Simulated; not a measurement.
# Nudged elastic band, with input and output: TiNH3Cl3F (part 2 of 2)

The same run, continued: TiNH3Cl3F; RKS B3LYP-D4/def2-SVP. It belongs to a series of runs on one base structure; here: band between the two ends.

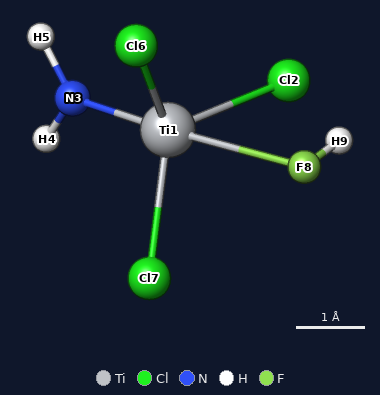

Fig. 1: The input geometry (ball-and-stick view, seen at a tilt; atoms are numbered from 1 in the order of the input). Sticks mark near contacts.

## The last band as extended XYZ, continued
```
9
Properties=species:S:1:pos:R:3:forces:R:3 image=4 energy=-64929.77851
Ti   -0.4170   -0.1261   -0.3866   -0.0288  -0.1405  -0.1126
Cl    0.1001    1.2131    2.3211    0.0102   0.0639   0.1826
N     1.4133   -0.2759   -0.2644   -0.0565  -0.0471  -0.0091
H     1.9620   -0.7896   -0.9536    0.0059   0.0006   0.0261
H     2.0019    0.2092    0.4115   -0.0759  -0.0192   0.0397
Cl   -0.9731    1.8801   -1.1031   -0.0680  -0.0449   0.0711
Cl   -0.8871   -1.5443   -1.9662    0.0320  -0.0500  -0.1972
F    -1.3699   -0.7805    1.0042    0.0147   0.0217  -0.1840
H    -0.7490    0.2139    2.1838    0.1665   0.2156   0.1835
9
Properties=species:S:1:pos:R:3:forces:R:3 image=5 energy=-64929.96462
Ti   -0.4672   -0.2136   -0.5863   -0.0058  -0.0151  -0.0413
Cl    0.2778    1.2141    2.6371    0.0312   0.0106   0.0511
N     1.3354   -0.3101   -0.2797   -0.0119  -0.0085  -0.0090
H     2.0218   -0.6977   -0.9260    0.0117   0.0136   0.0107
H     1.7657    0.1003    0.5513   -0.0453  -0.0101   0.0222
Cl   -1.0208    1.8478   -1.1142   -0.0143  -0.0131  -0.0037
Cl   -0.8755   -1.5827   -2.2388    0.0036  -0.0163  -0.0407
F    -1.3408   -0.6829    0.8815    0.0058   0.0135  -0.0131
H    -0.6154    0.3248    2.3217    0.0252   0.0252   0.0238
9
Properties=species:S:1:pos:R:3:forces:R:3 image=6 energy=-64929.99696
Ti   -0.4942   -0.1834   -0.6988   -0.0019  -0.0007  -0.0058
Cl    0.4428    0.9475    2.8890    0.0087  -0.0097   0.0099
N     1.2723   -0.2780   -0.2417   -0.0007   0.0021  -0.0005
H     2.0521   -0.5164   -0.8534    0.0006   0.0088   0.0027
H     1.5788    0.0122    0.6913   -0.0087  -0.0013   0.0041
Cl   -0.9537    1.8424   -1.4249   -0.0005  -0.0022  -0.0125
Cl   -0.8512   -1.6659   -2.2718    0.0001  -0.0055   0.0006
F    -1.4054   -0.4647    0.7857   -0.0022   0.0081  -0.0013
H    -0.5603    0.3064    2.3712    0.0047   0.0004   0.0029
9
Properties=species:S:1:pos:R:3:forces:R:3 image=7 energy=-64930.00934
Ti   -0.5068   -0.1247   -0.7537   -0.0003   0.0002  -0.0010
Cl    0.5295    0.6029    3.0601    0.0016  -0.0069   0.0027
N     1.2409   -0.1799   -0.2276   -0.0012   0.0019  -0.0001
H     2.0553   -0.3301   -0.8223    0.0001   0.0038   0.0006
H     1.4976    0.0127    0.7457   -0.0015   0.0003   0.0007
Cl   -0.9027    1.7933   -1.7578    0.0005  -0.0011  -0.0065
Cl   -0.8585   -1.7847   -2.1454   -0.0004  -0.0026   0.0028
F    -1.4406   -0.2267    0.7367   -0.0006   0.0050  -0.0007
H    -0.5336    0.2371    2.4108    0.0018  -0.0006   0.0015
9
Properties=species:S:1:pos:R:3:forces:R:3 image=8 energy=-64930.01415
Ti   -0.5077   -0.0589   -0.7786   -0.0239   0.0046   0.0024
Cl    0.5501    0.2341    3.1461   -0.0074  -0.0001  -0.0038
N     1.2311   -0.0571   -0.2236    0.0187   0.0017  -0.0048
H     2.0600   -0.1278   -0.8133   -0.0040   0.0016   0.0040
H     1.4664    0.0297    0.7705   -0.0023  -0.0022  -0.0015
Cl   -0.8568    1.6971   -2.0567    0.0048  -0.0029   0.0051
Cl   -0.8806   -1.8906   -1.9357    0.0012   0.0012   0.0080
F    -1.4503    0.0145    0.7071    0.0039  -0.0036  -0.0157
H    -0.5312    0.1589    2.4309    0.0089  -0.0003   0.0062
```

This output came from the following input.

## Input
```yaml
crystal:
  periodic: [false, false, false]
  atoms:
    - { symbol: Ti, position_ang: [-0.013636, 0.000124, -0.00857] }
    - { symbol: Cl, position_ang: [0.267001, 0.001034, 2.253709] }
    - { symbol: "N", position_ang: [1.720925, -0.000315, -0.589901] }
    - { symbol: H, position_ang: [2.269036, -0.843534, -0.755627] }
    - { symbol: H, position_ang: [2.271903, 0.842618, -0.747963] }
    - { symbol: Cl, position_ang: [-0.669047, 1.922793, -0.848589] }
    - { symbol: Cl, position_ang: [-0.668869, -1.921974, -0.850127] }
    - { symbol: F, position_ang: [-2.251154, -0.002617, 0.970317] }
    - { symbol: H, position_ang: [-1.84516, 0.001872, 1.82345] }
basis:
  gaussian: { orbitals: def2-SVP }
hamiltonian:
  xc: b3lyp
  dispersion: d4
neb:
  order_check: false
  images: 7
  f_tol: 0.05
  max_iterations: 60
  final_atoms:
    - { symbol: Ti, position_ang: [-0.50769543, -0.05888003, -0.77859839] }
    - { symbol: Cl, position_ang: [0.55011976, 0.23407353, 3.14612357] }
    - { symbol: "N", position_ang: [1.2310832, -0.05710362, -0.22360765] }
    - { symbol: H, position_ang: [2.06002762, -0.12777921, -0.81333912] }
    - { symbol: H, position_ang: [1.46640715, 0.02972988, 0.77048177] }
    - { symbol: Cl, position_ang: [-0.85682182, 1.69710452, -2.05666153] }
    - { symbol: Cl, position_ang: [-0.88060708, -1.89057734, -1.9356772] }
    - { symbol: F, position_ang: [-1.45032053, 0.01448642, 0.70710438] }
    - { symbol: H, position_ang: [-0.53119385, 0.15894686, 2.43087316] }
  initial_path:
    images:
      - { positions_ang: [[-0.013636, 0.000124, -0.00857], [0.267001, 0.001034, 2.253709], [1.720925, -0.000315, -0.589901], [2.269036, -0.843534, -0.755627], [2.271903, 0.842618, -0.747963], [-0.669047, 1.922793, -0.848589], [-0.668869, -1.921974, -0.850127], [-2.251154, -0.002617, 0.970317], [-1.84516, 0.001872, 1.82345]] }
      - { positions_ang: [[-0.0096228, 9.045e-05, -0.00694235], [0.18907884, 0.00083256, 2.36966492], [1.77984512, -0.0002612, -0.60600449], [2.3162382, -0.86218129, -0.77329022], [2.31910919, 0.86143288, -0.76544466], [-0.77678934, 1.92555413, -0.83910223], [-0.77667195, -1.92497112, -0.84017123], [-2.19591818, -0.00194293, 0.8863466], [-1.76427009, 0.00144752, 1.82164266]] }
      - { positions_ang: [[-0.0056096, 5.689e-05, -0.0053147], [0.11115668, 0.00063112, 2.48562084], [1.83876525, -0.00020739, -0.62210797], [2.36344041, -0.88082858, -0.79095344], [2.36631538, 0.88024776, -0.78292633], [-0.88453167, 1.92831525, -0.82961546], [-0.8844749, -1.92796824, -0.83021545], [-2.14068236, -0.00126886, 0.8023762], [-1.68338019, 0.00102305, 1.81983532]] }
      - { positions_ang: [[-0.0015964, 2.334e-05, -0.00368705], [0.03323452, 0.00042969, 2.60157677], [1.89768537, -0.00015359, -0.63821146], [2.41064261, -0.89947588, -0.80861666], [2.41352157, 0.89906264, -0.80040799], [-0.99227401, 1.93107638, -0.8201287], [-0.99227785, -1.93096536, -0.82025968], [-2.08544654, -0.00059479, 0.71840579], [-1.60249028, 0.00059857, 1.81802797]] }
      - { positions_ang: [[0.0024168, -1.021e-05, -0.0020594], [-0.04468764, 0.00022825, 2.71753269], [1.9566055, -9.978e-05, -0.65431494], [2.45784482, -0.91812317, -0.82627988], [2.46072776, 0.91787752, -0.81788966], [-1.10001635, 1.9338375, -0.81064193], [-1.10008081, -1.93396248, -0.8103039], [-2.03021071, 7.929e-05, 0.63443539], [-1.52160037, 0.00017409, 1.81622063]] }
      - { positions_ang: [[-0.12511125, -0.01472767, -0.19619415], [0.10401421, 0.05868957, 2.82468041], [1.77522492, -0.01435074, -0.54663812], [2.35839052, -0.72053718, -0.82304469], [2.21214761, 0.69584061, -0.4207968], [-1.03921772, 1.87465425, -1.12214683], [-1.04521238, -1.9231162, -1.09164723], [-1.88523817, 0.00368107, 0.65260264], [-1.27399874, 0.03986728, 1.96988376]] }
      - { positions_ang: [[-0.25263931, -0.02944512, -0.3903289], [0.25271606, 0.11715089, 2.93182813], [1.59384435, -0.0286017, -0.4389613], [2.25893622, -0.52295119, -0.8198095], [1.96356745, 0.4738037, -0.02370394], [-0.97841908, 1.81547101, -1.43365173], [-0.99034394, -1.91226991, -1.37299055], [-1.74026562, 0.00728285, 0.67076989], [-1.02639711, 0.07956047, 2.1235469]] }
      - { positions_ang: [[-0.38016737, -0.04416257, -0.58446364], [0.40141791, 0.17561221, 3.03897585], [1.41246377, -0.04285266, -0.33128447], [2.15948192, -0.3253652, -0.81657431], [1.7149873, 0.25176679, 0.37338892], [-0.91762045, 1.75628776, -1.74515663], [-0.93547551, -1.90142362, -1.65433387], [-1.59529308, 0.01088464, 0.68893713], [-0.77879548, 0.11925366, 2.27721003]] }
      - { positions_ang: [[-0.50769543, -0.05888003, -0.77859839], [0.55011976, 0.23407353, 3.14612357], [1.2310832, -0.05710362, -0.22360765], [2.06002762, -0.12777921, -0.81333912], [1.46640715, 0.02972988, 0.77048177], [-0.85682182, 1.69710452, -2.05666153], [-0.88060708, -1.89057734, -1.9356772], [-1.45032053, 0.01448642, 0.70710438], [-0.53119385, 0.15894686, 2.43087316]] }
```

Launched with:
```bash
dft run input.yaml --threads 4 --pin off --max-ram 5120MiB --backend cpu --events-out ev --progress --plain --runs-dir out
```

## Results in brief

```json
{"quantity": "outcome", "value": "converged"}
{"quantity": "highest image above the start", "value": "0.332 eV"}
{"quantity": "highest image above the end", "value": "0.631 eV"}
{"quantity": "hardware", "value": "4 threads of Arm Neoverse V1, 24 GiB of memory available, shared host"}
{"quantity": "wall time", "value": "12 min (CPU time 44 min)"}
{"quantity": "peak memory", "value": "0.39 GiB"}
```

## Remarks

Whether the highest image is a saddle point, and of what order, was not checked.
